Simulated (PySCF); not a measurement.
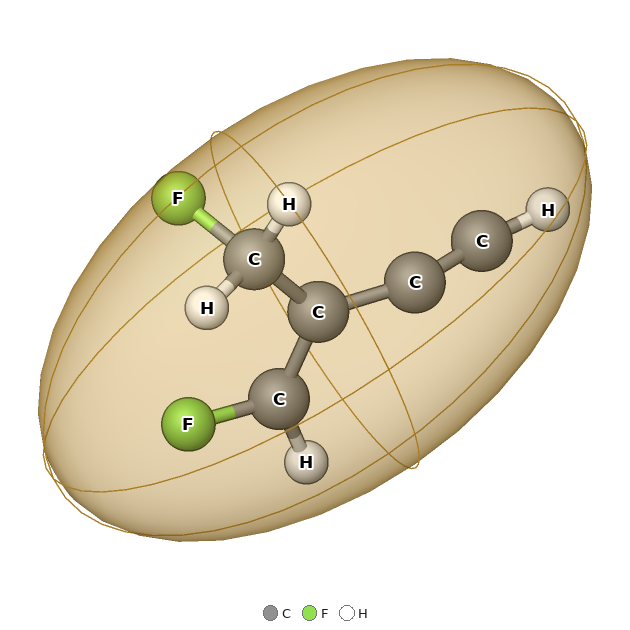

The ellipsoid shows the static dipole polarisability: its half-axes are proportional to the principal values. Geometry: a frame of a GFN2-xTB molecular-dynamics simulation, not a minimum. Computed with PBE0/def2-SVPD (PySCF 2.14.0).

Question. How large and how anisotropic is the polarisability?

Answer. Principal values 43.5, 62.2, 91.1 bohr³; mean 65.6 bohr³ (9.72 Å³); anisotropy 41.5 bohr³, so the longest axis is 2.09 times the shortest.

Time and hardware: the TDDFT PBE0/def2-SVPD run behind this (11 atoms in its input) took 46 s of wall time on one thread (processor not recorded).
